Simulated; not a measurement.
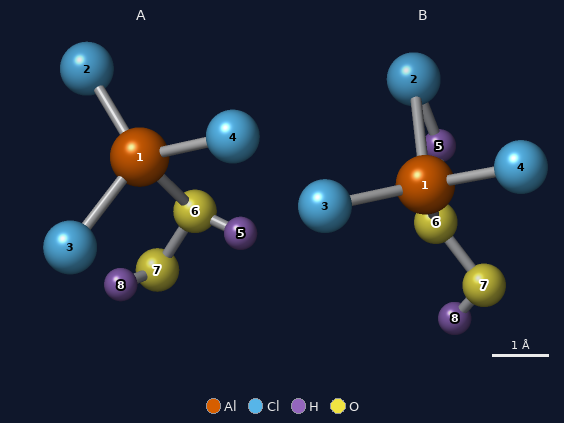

Two geometries of AlH$_{2}$O$_{2}$Cl$_{3}$ (started from a transition state, displaced along its imaginary mode), drawn at one scale. One is the start of a relaxation, the other its converged end. The picture is a ball-and-stick view, seen from a free direction.

All numbers below come from RKS PBE0-D4/def2-TZVP. (force threshold 0.005 eV/Å; at most 200 steps)

Q: Which one is relaxed?

A: Structure A is the relaxed one. H5 moves most after the best rigid fit: 2.30 Å. By element the largest moves are H 2.30 Å, Cl 1.10 Å, O 1.03 Å, Al 0.57 Å. Among the contacts that change: Cl2–H5 1.416 → 4.049 Å, H5–O6 1.442 → 0.971 Å, Al1–Cl2 2.409 → 2.081 Å, Al1–O6 1.782 → 1.956 Å. Bonds break, among them: Cl2–H5 (1.42 → 4.05 Å). Among the angles between lasting bonds that change: Cl2–Al1–O6 75.2° → 106.9°, Cl4–Al1–O6 118.1° → 95.0°, Cl3–Al1–O6 116.4° → 96.1°. Among other motions, groups turn about O6–O7 by about 155°. The energy falls by 1.151 eV in 48 accepted moves (51 points after the start). The largest force component goes from 0.37 to 0.0032 eV/Å. The line search rejected the trial steps at points 10, 25, 46 of the run, counted from 0.

Time and hardware: the PBE0-D4/def2-TZVP run behind this (8 atoms in its input) needed 4.5 min on 8 threads of Intel Xeon at 2.5 GHz. Command: `dft run in.yaml --threads 8 --pin off --events-out ev --progress --plain --max-ram 19148MiB`. The host was shared with other jobs. The program was a development build.
